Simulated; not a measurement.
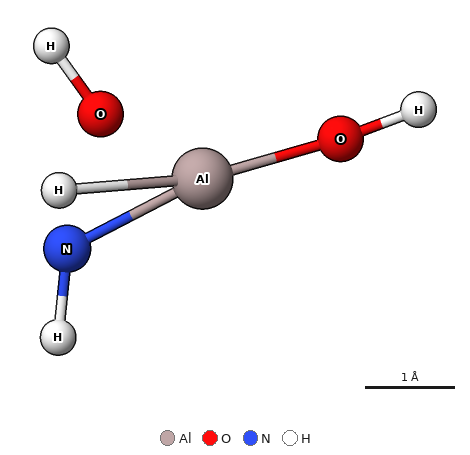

Figure 1. The starting structure (ball-and-stick view, seen at a tilt). Sticks mark near contacts. Bond lengths as drawn: Al–H 1.85 Å, Al–N 1.75 Å, Al–O 1.64 Å, H–N 1.01 Å and H–O 0.95 Å.

# Geometry relaxation, with input and output: AlNH4O2

AlNH4O2, computed with RKS B3LYP/def2-SVP.

The input holds or restrains some coordinates. It belongs to a series of runs on one base structure; here: pulled along the bonds that form and break, towards end B.

### Input file
```yaml
crystal:
  periodic: [false, false, false]
  atoms:
    - { symbol: Al, position_ang: [-0.1726, 0.4983, -0.3457] }
    - { symbol: O, position_ang: [0.2922, -0.8306, 1.3203] }
    - { symbol: "N", position_ang: [0.1202, -0.9968, -1.2042] }
    - { symbol: H, position_ang: [0.3723, -1.211, 0.0987] }
    - { symbol: O, position_ang: [-0.5089, 2.076, -0.0642] }
    - { symbol: H, position_ang: [-0.3114, -1.3819, 1.8102] }
    - { symbol: H, position_ang: [0.8484, -1.1021, -1.8968] }
    - { symbol: H, position_ang: [-0.6403, 2.9482, 0.2816] }
basis:
  gaussian: { orbitals: def2-SVP }
hamiltonian:
  xc: b3lyp
relax:
  f_tol: 0.15
  max_steps: 25
  restrain:
    - { distance: [3, 1], at: 0.97, k: 30.0 }
    - { distance: [0, 1], at: 3.17, k: 30.0 }
    - { distance: [3, 2], at: 2.32, k: 30.0 }
```

Hardware: 2 threads of Intel Xeon (Granite Rapids), 16 GiB of memory available, shared host.

Launch command:
```bash
dft run input.yaml --threads 2 --pin off --max-ram 3072MiB --backend cpu --events-out ev --progress --plain --runs-dir out
```

### What the program printed
```
The last accepted step is kept in [file] (removed where the run ends without a failure and the disk answers)
Engine: dft, x86_64-unknown-linux-gnu
Functional definition: B3LYP
  parameter a0 = 0.2
  parameter ax = 0.72
  parameter ac = 0.81
  exchange = (1 - a0 - ax)*slater_x + ax*b88_x + a0*exact_x
  correlation = (1 - ac)*vwn_rpa_c + ac*lyp_c
828 factors; integrals over basis functions are off by at most 3.6e-4 eV
mean field evaluation 1: about -12224.4333 eV, gradient 9.2e1 eV
mean field evaluation 2: about -12175.5675 eV, gradient 1.6e2 eV
mean field evaluation 4: about -12240.3965 eV, gradient 1.5e1 eV
mean field evaluation 8: about -12240.8091 eV, gradient 3.5e-1 eV
mean field evaluation 16: about -12240.8225 eV, gradient 1.5e-5 eV
mean field -12240.82247885 eV, -449.8419289704 hartree, gradient 1.5e-5 eV, S^2 0.000000; 0 other end points of the search recorded, 0 dependent functions left out
the calculation of the forces begins
reference -12240.82271122 eV, -449.8419375096 hartree; 20, 20 occupied and 60, 60 virtual orbitals, 828 factors
relax step   1: F+E_penalty+E_count = -12240.82247885 eV  Δ(F+E_penalty+E_count) = +0.000e0 eV  max|allowed force component| = 1.847e0 eV/Å  E_restraint = 30.40769414 eV  max|allowed force component, restraints' pulls added| = 3.617e1 eV/Å  Δτ_max = 0.0000 Å  (27 SCF iters, accepted)
  distance H 3 - O 1 = 1.2820 Å
  distance Al 0 - O 1 = 2.1812 Å
  distance H 3 - N 2 = 1.3442 Å
these checks for a lower state are left out or cut short: starts, cluster_reference, orbital_swaps, neighbouring_geometries, increment
828 factors; integrals over basis functions are off by at most 6.5e-4 eV
mean field -12240.09084123 eV, -449.8150417837 hartree, gradient 7.9e-6 eV, S^2 0.000000; 0 other end points of the search recorded, 0 dependent functions left out
[... from here on the field's lines of each further geometry are left out, up to the last ...]
relax step   2: F+E_penalty+E_count = -12240.09084123 eV  Δ(F+E_penalty+E_count) = +7.316e-1 eV  max|allowed force component| = 3.675e0 eV/Å  E_restraint = 13.62657498 eV  max|allowed force component, restraints' pulls added| = 2.588e1 eV/Å  Δτ_max = 0.1907 Å  (34 SCF iters, accepted)
relax step   3: F+E_penalty+E_count = -12240.08511255 eV  Δ(F+E_penalty+E_count) = +5.729e-3 eV  max|allowed force component| = 2.966e0 eV/Å  E_restraint = 4.17708649 eV  max|allowed force component, restraints' pulls added| = 1.194e1 eV/Å  Δτ_max = 0.1949 Å  (33 SCF iters, accepted)
relax step   4: F+E_penalty+E_count = -12240.03657098 eV  Δ(F+E_penalty+E_count) = +4.854e-2 eV  max|allowed force component| = 1.664e0 eV/Å  E_restraint = 0.11271000 eV  max|allowed force component, restraints' pulls added| = 3.644e0 eV/Å  Δτ_max = 0.1977 Å  (30 SCF iters, accepted)
relax step   5: F+E_penalty+E_count = -12240.09564074 eV  Δ(F+E_penalty+E_count) = -5.907e-2 eV  max|allowed force component| = 9.345e-1 eV/Å  E_restraint = 0.01279208 eV  max|allowed force component, restraints' pulls added| = 1.369e0 eV/Å  Δτ_max = 0.1948 Å  (31 SCF iters, accepted)
relax step   6: F+E_penalty+E_count = -12240.11972548 eV  Δ(F+E_penalty+E_count) = -2.408e-2 eV  max|allowed force component| = 9.417e-1 eV/Å  E_restraint = 0.00345229 eV  max|allowed force component, restraints' pulls added| = 9.201e-1 eV/Å  Δτ_max = 0.1944 Å  (31 SCF iters, accepted)
relax step   7: F+E_penalty+E_count = -12240.17396817 eV  Δ(F+E_penalty+E_count) = -5.424e-2 eV  max|allowed force component| = 5.692e-1 eV/Å  E_restraint = 0.00222933 eV  max|allowed force component, restraints' pulls added| = 5.692e-1 eV/Å  Δτ_max = 0.2000 Å  (32 SCF iters, accepted)
relax step   8: F+E_penalty+E_count = -12240.13520062 eV  Δ(F+E_penalty+E_count) = +3.877e-2 eV  max|allowed force component| = 1.657e0 eV/Å  E_restraint = 0.00668735 eV  max|allowed force component, restraints' pulls added| = 1.698e0 eV/Å  Δτ_max = 0.1970 Å  (33 SCF iters, rejected (line search))
relax step   9: F+E_penalty+E_count = -12240.19028095 eV  Δ(F+E_penalty+E_count) = -1.631e-2 eV  max|allowed force component| = 4.954e-1 eV/Å  E_restraint = 0.00236014 eV  max|allowed force component, restraints' pulls added| = 4.954e-1 eV/Å  Δτ_max = 0.0985 Å  (31 SCF iters, accepted)
relax step  10: F+E_penalty+E_count = -12240.22030965 eV  Δ(F+E_penalty+E_count) = -3.003e-2 eV  max|allowed force component| = 3.094e-1 eV/Å  E_restraint = 0.00262937 eV  max|allowed force component, restraints' pulls added| = 3.094e-1 eV/Å  Δτ_max = 0.1000 Å  (30 SCF iters, accepted)
relax step  11: F+E_penalty+E_count = -12240.24462991 eV  Δ(F+E_penalty+E_count) = -2.432e-2 eV  max|allowed force component| = 5.411e-1 eV/Å  E_restraint = 0.00324679 eV  max|allowed force component, restraints' pulls added| = 3.712e-1 eV/Å  Δτ_max = 0.1497 Å  (29 SCF iters, accepted)
relax step  12: F+E_penalty+E_count = -12240.25296500 eV  Δ(F+E_penalty+E_count) = -8.335e-3 eV  max|allowed force component| = 4.224e-1 eV/Å  E_restraint = 0.00346600 eV  max|allowed force component, restraints' pulls added| = 2.952e-1 eV/Å  Δτ_max = 0.0540 Å  (27 SCF iters, accepted)
relax step  13: F+E_penalty+E_count = -12240.23492535 eV  Δ(F+E_penalty+E_count) = +1.804e-2 eV  max|allowed force component| = 7.143e-1 eV/Å  E_restraint = 0.00527958 eV  max|allowed force component, restraints' pulls added| = 7.281e-1 eV/Å  Δτ_max = 0.0976 Å  (31 SCF iters, rejected (line search))
relax step  14: F+E_penalty+E_count = -12240.25988367 eV  Δ(F+E_penalty+E_count) = -6.919e-3 eV  max|allowed force component| = 3.085e-1 eV/Å  E_restraint = 0.00316849 eV  max|allowed force component, restraints' pulls added| = 1.992e-1 eV/Å  Δτ_max = 0.0488 Å  (27 SCF iters, accepted)
the calculation of the forces begins
reference -12240.26485958 eV, -449.8214368400 hartree; 20, 20 occupied and 60, 60 virtual orbitals, 828 factors
relax step  15: F+E_penalty+E_count = -12240.26462414 eV  Δ(F+E_penalty+E_count) = -4.740e-3 eV  max|allowed force component| = 2.932e-1 eV/Å  E_restraint = 0.00306340 eV  max|allowed force component, restraints' pulls added| = 2.337e-2 eV/Å  Δτ_max = 0.0906 Å  (27 SCF iters, accepted)
  distance H 3 - O 1 = 0.9741 Å
  distance Al 0 - O 1 = 3.1578 Å
  distance H 3 - N 2 = 2.3138 Å
```

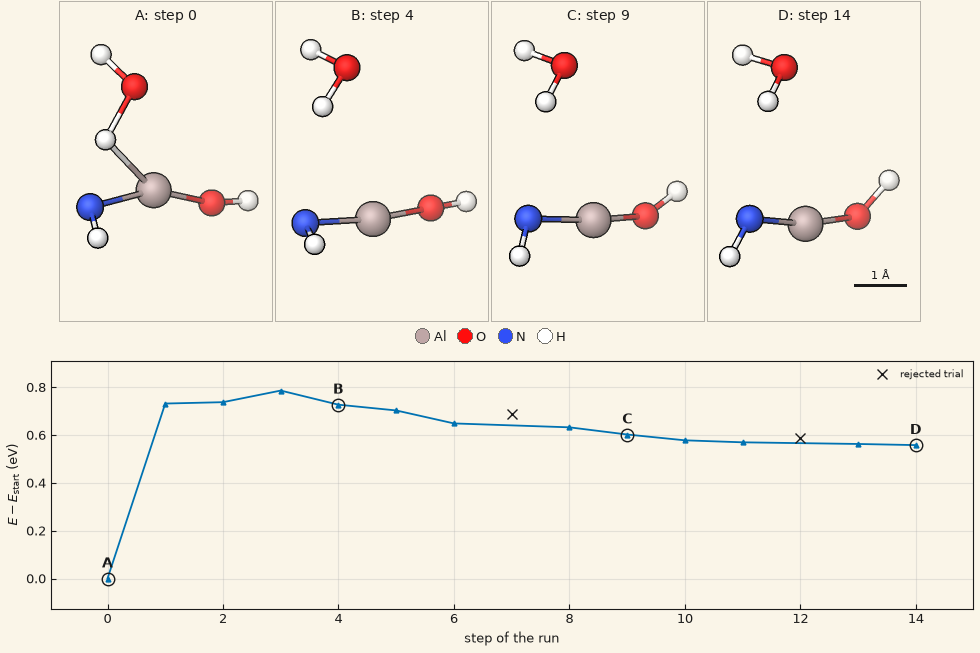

Figure 2. Frames of the restrained relaxation (ball-and-stick view, seen at a tilt) above the curves, on which the letters mark them (the first geometry is step 0 here and step 1 in the log).

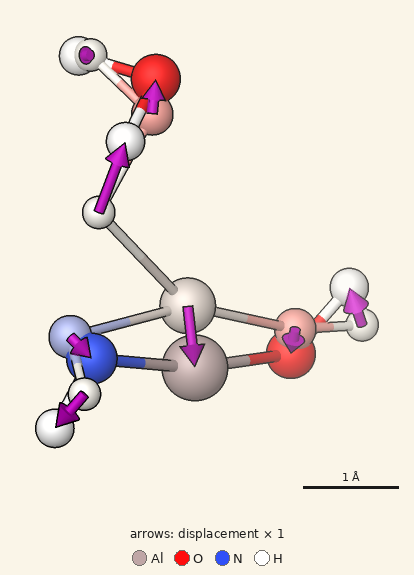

Figure 3. Start (faint) and end (solid) with the displacements as pink arrows, at true length (ball-and-stick view, seen at a tilt). The two geometries are laid on each other by the best rigid fit. The energy rises by 0.558 eV in 14 geometry steps. Largest force component: 1.8 eV/Å at the start, 0.29 eV/Å at the end. The line search rejected the trial steps at points 7, 12 (counted from 0) and went back. The atom that moves furthest after the best rigid fit is H4 (0.81 Å). Largest moves by element: H 0.81 Å, Al 0.66 Å, O 0.37 Å, N 0.33 Å. Distances before and after: Al1–H4 1.848 → 2.849 Å, O2–H4 1.282 → 0.974 Å, Al1–N3 1.749 → 1.674 Å, Al1–O5 1.638 → 1.683 Å. New bonds form: O2–H4 (1.28 → 0.97 Å). Among the angles that change: Al1–O5–H8 168.0° → 130.0°, N3–Al1–O5 160.5° → 171.0°, H4–O2–H6 111.0° → 102.2°. (Atoms are counted from 1 in the order of the input.)

```
828 factors; integrals over basis functions are off by at most 9.8e-4 eV
mean field -12240.26462414 eV, -449.8214281876 hartree, gradient 6.9e-5 eV, S^2 0.000000; 1 other end points of the search recorded, 0 dependent functions left out
the calculation of the forces begins
reference -12240.26485958 eV, -449.8214368400 hartree; 20, 20 occupied and 60, 60 virtual orbitals, 828 factors
Total energy: -12240.26485958 eV, -449.8214368400 hartree
Atom 0 at    -0.139042     0.767015    -0.944843 Å, force     0.032526    -0.183439     0.293167 eV/Å
Atom 1 at     0.319249    -0.929078     1.679087 Å, force    -0.096774     0.235297    -0.203670 eV/Å
Atom 2 at     0.314974    -0.783583    -1.383793 Å, force     0.035091    -0.057311     0.170967 eV/Å
Atom 3 at     0.658588    -1.300931     0.845097 Å, force     0.015279     0.008164    -0.287912 eV/Å
Atom 4 at    -0.684307     2.214424    -0.280150 Å, force     0.005003     0.003863     0.023368 eV/Å
Atom 5 at    -0.514619    -1.407025     1.792585 Å, force    -0.004101     0.004045     0.009457 eV/Å
Atom 6 at     0.566938    -1.157806    -2.295375 Å, force     0.006558     0.004260     0.009825 eV/Å
Atom 7 at    -0.521881     2.597085     0.587293 Å, force     0.006417    -0.014879    -0.015202 eV/Å
Dipole moment:    -0.186362     0.286754     0.023634 e Å
```

### Trajectory as extended XYZ (Å, eV, eV/Å), 13 of the 15 frames kept, from step=1 to step=15
```
8
Properties=species:S:1:pos:R:3:forces:R:3 step=1 energy=-12240.82248
Al   -0.1726    0.4983   -0.3457    0.3677  -1.5718   1.2283
O     0.2922   -0.8306    1.3203    0.1735   1.8141  -1.8466
N     0.1202   -0.9968   -1.2042   -0.0115   0.7903   1.8124
H     0.3723   -1.2110    0.0987    0.1582  -0.9939  -1.1176
O    -0.5089    2.0760   -0.0642   -0.1526   0.2953  -0.1165
H    -0.3114   -1.3819    1.8102   -0.6688  -0.2749   0.3072
H     0.8484   -1.1021   -1.8968    0.1696  -0.2194  -0.3937
H    -0.6403    2.9482    0.2816   -0.0361   0.1603   0.1266
8
Properties=species:S:1:pos:R:3:forces:R:3 step=2 energy=-12240.09084
Al   -0.2040    0.5716   -0.4905    1.0328  -2.7656  -0.5182
O     0.3593   -0.9412    1.4149    1.4201   1.6443  -3.6747
N     0.0780   -0.9489   -1.3319   -1.1536   1.3753   2.7131
H     0.3991   -1.2318    0.2864   -0.2253  -0.1616   1.4466
O    -0.5189    2.1034   -0.0830   -0.2983   0.5246   0.0611
H    -0.3361   -1.4033    1.8318   -1.5931  -1.1095   0.6572
H     0.8622   -1.1056   -1.9201    0.9457  -0.1161  -1.0201
H    -0.6397    2.9559    0.2924   -0.1285   0.6085   0.3350
8
Properties=species:S:1:pos:R:3:forces:R:3 step=3 energy=-12240.08511
Al   -0.2281    0.6351   -0.6351    1.2457  -2.9664  -1.3466
O     0.4231   -1.0286    1.4743    0.7921   0.9347  -1.6052
N     0.0279   -0.9049   -1.4364   -1.0724   1.4706   1.8129
H     0.4253   -1.2553    0.4781   -0.1175  -0.2718   0.7788
O    -0.5266    2.1169   -0.0878   -0.4018   0.7902   0.2877
H    -0.3600   -1.4199    1.8393   -0.8783  -0.5765   0.2265
H     0.8785   -1.1069   -1.9353    0.5710   0.0359  -0.4884
H    -0.6402    2.9638    0.3027   -0.1388   0.5832   0.3344
8
Properties=species:S:1:pos:R:3:forces:R:3 step=5 energy=-12240.09564
Al   -0.1896    0.7485   -0.8537    0.3856  -0.5381   0.1347
O     0.4591   -1.1163    1.6107   -0.1133  -0.2865  -0.9345
N    -0.0293   -0.8321   -1.4680    0.4947   0.1017   0.0312
H     0.5447   -1.4835    0.6889   -0.0956   0.4759   0.5572
O    -0.5404    2.1868   -0.1384   -0.1419   0.1347  -0.0473
H    -0.3953   -1.4866    1.8821    0.0674   0.0456   0.0530
H     0.8359   -1.0451   -2.0013   -0.5688   0.1012   0.1719
H    -0.6852    3.0285    0.2797   -0.0281  -0.0346   0.0337
8
Properties=species:S:1:pos:R:3:forces:R:3 step=6 energy=-12240.11973
Al   -0.1116    0.7224   -0.8133    0.1202  -0.0747   0.1450
O     0.4486   -1.1457    1.6777   -0.1016   0.2446  -0.3330
N     0.0253   -0.8453   -1.4476    0.9417  -0.1092  -0.5112
H     0.5214   -1.4014    0.7372    0.0971  -0.0664  -0.2322
O    -0.5278    2.1695   -0.1421   -0.0549   0.0563  -0.0211
H    -0.4132   -1.5128    1.9140   -0.0868  -0.0415   0.1115
H     0.7697   -1.0026   -2.1791   -0.9201   0.0974   0.8242
H    -0.7125    3.0160    0.2530    0.0044  -0.1065   0.0168
8
Properties=species:S:1:pos:R:3:forces:R:3 step=7 energy=-12240.17397
Al   -0.0563    0.7726   -0.8347   -0.1069   0.1136   0.2846
O     0.3766   -1.1051    1.6703    0.2046   0.3931  -0.0667
N     0.0335   -0.8166   -1.3904    0.4527  -0.1807  -0.0664
H     0.6275   -1.3909    0.7720   -0.2260  -0.0606  -0.2072
O    -0.5260    2.2800   -0.3089   -0.1345   0.4172   0.4152
H    -0.4145   -1.6187    1.8719   -0.1074  -0.0922  -0.1155
H     0.6881   -1.0670   -2.1440   -0.2634  -0.0212   0.1862
H    -0.7291    2.9458    0.3637    0.1809  -0.5692  -0.4303
8
Properties=species:S:1:pos:R:3:forces:R:3 step=8 energy=-12240.13520 accepted=F
Al   -0.0453    0.7632   -0.8740   -0.1020  -0.2203   0.4533
O     0.3896   -1.0602    1.6723   -0.2336  -0.1803  -0.5387
N     0.1873   -0.8504   -1.3640    0.8995  -0.0770  -1.5328
H     0.6076   -1.5034    0.8159   -0.2586   0.3655   0.3070
O    -0.6231    2.1925   -0.2397    0.0066   0.2668   0.1507
H    -0.4759   -1.4403    1.9156    0.3922   0.1165  -0.1986
H     0.6373   -1.0126   -2.3265   -0.8062   0.1882   1.6566
H    -0.6775    2.9114    0.4002    0.1022  -0.4595  -0.2976
8
Properties=species:S:1:pos:R:3:forces:R:3 step=9 energy=-12240.19028
Al   -0.0550    0.7622   -0.8390   -0.0510   0.0388   0.2603
O     0.4043   -1.1016    1.6719   -0.0281   0.2962  -0.0827
N     0.0656   -0.8231   -1.4000    0.3262  -0.1085   0.0402
H     0.6113   -1.4109    0.7703   -0.1481  -0.0376  -0.2384
O    -0.5448    2.2537   -0.2890   -0.1161   0.3638   0.3591
H    -0.4436   -1.5247    1.8705    0.0513  -0.0203  -0.0994
H     0.6866   -1.0678   -2.1794   -0.1856  -0.0369   0.1331
H    -0.7244    2.9123    0.3946    0.1514  -0.4954  -0.3722
8
Properties=species:S:1:pos:R:3:forces:R:3 step=10 energy=-12240.22031
Al   -0.0501    0.7672   -0.8728   -0.0394  -0.1089   0.3037
O     0.3749   -1.0462    1.6797   -0.1291   0.1995  -0.1429
N     0.1619   -0.8206   -1.3857    0.2024  -0.0974   0.0732
H     0.6217   -1.4005    0.8058   -0.0403   0.0128  -0.2772
O    -0.5800    2.2247   -0.2750   -0.0720   0.2923   0.2033
H    -0.4645   -1.4951    1.8625    0.0691   0.0412  -0.0374
H     0.6264   -1.0848   -2.2573   -0.0814  -0.0302   0.0927
H    -0.6904    2.8554    0.4426    0.0905  -0.3094  -0.2155
8
Properties=species:S:1:pos:R:3:forces:R:3 step=11 energy=-12240.24463
Al   -0.1009    0.7732   -0.8787    0.1646  -0.5411  -0.0289
O     0.3574   -1.0119    1.6848   -0.0907   0.3218  -0.1564
N     0.2892   -0.7775   -1.3832    0.0827  -0.0756   0.0900
H     0.6318   -1.3762    0.8251    0.0435  -0.0079  -0.3664
O    -0.6459    2.2416   -0.3043   -0.0800   0.3357   0.3712
H    -0.4905   -1.4507    1.8366   -0.0473  -0.0293   0.0164
H     0.5718   -1.1478   -2.2950   -0.0957   0.1815   0.2911
H    -0.6130    2.7494    0.5146    0.0231  -0.1851  -0.2170
8
Properties=species:S:1:pos:R:3:forces:R:3 step=13 energy=-12240.23493 accepted=F
Al   -0.1323    0.7997   -0.9749    0.0763  -0.4261   0.3967
O     0.3055   -0.9121    1.6414   -0.2022  -0.3366  -0.3881
N     0.3432   -0.7640   -1.3597    0.0530  -0.1079  -0.1346
H     0.6690   -1.3704    0.8515   -0.1195   0.4035   0.0101
O    -0.6823    2.2278   -0.2850    0.0714   0.4619   0.6713
H    -0.5001   -1.4357    1.8067    0.2262   0.2642  -0.0073
H     0.5421   -1.1824   -2.2708   -0.0239   0.1258   0.1661
H    -0.5452    2.6373    0.5907   -0.0812  -0.3848  -0.7143
8
Properties=species:S:1:pos:R:3:forces:R:3 step=14 energy=-12240.25988
Al   -0.1186    0.7666   -0.9231    0.0715  -0.3009   0.2262
O     0.3342   -0.9608    1.6812   -0.1033   0.2569  -0.1830
N     0.3024   -0.7888   -1.3841    0.0327  -0.0186   0.2094
H     0.6531   -1.3287    0.8378    0.0162  -0.0032  -0.3085
O    -0.6676    2.2131   -0.2794   -0.0220   0.1836   0.1992
H    -0.5086   -1.4206    1.8027    0.0004  -0.0020   0.0031
H     0.5675   -1.1543   -2.2960   -0.0053   0.0283   0.0279
H    -0.5626    2.6735    0.5608    0.0097  -0.1441  -0.1743
8
Properties=species:S:1:pos:R:3:forces:R:3 step=15 energy=-12240.26462
Al   -0.1390    0.7670   -0.9448    0.0325  -0.1834   0.2932
O     0.3192   -0.9291    1.6791   -0.0968   0.2353  -0.2037
N     0.3150   -0.7836   -1.3838    0.0351  -0.0573   0.1710
H     0.6586   -1.3009    0.8451    0.0153   0.0082  -0.2879
O    -0.6843    2.2144   -0.2802    0.0050   0.0039   0.0234
H    -0.5146   -1.4070    1.7926   -0.0041   0.0040   0.0095
H     0.5669   -1.1578   -2.2954    0.0066   0.0043   0.0098
H    -0.5219    2.5971    0.5873    0.0064  -0.0149  -0.0152
```

### Results in brief

```json
{"quantity": "outcome", "value": "converged under the restraints of the input"}
{"quantity": "total energy", "value": "−12240.2649 eV"}
{"quantity": "mean-field energy", "value": "−12240.2649 eV"}
{"quantity": "largest force (length of the vector) at the end, held atoms and coordinates included", "value": "0.347 eV/Å"}
{"quantity": "wall time", "value": "12 s (CPU time 22 s)"}
{"quantity": "peak memory", "value": "0.19 GiB"}
```
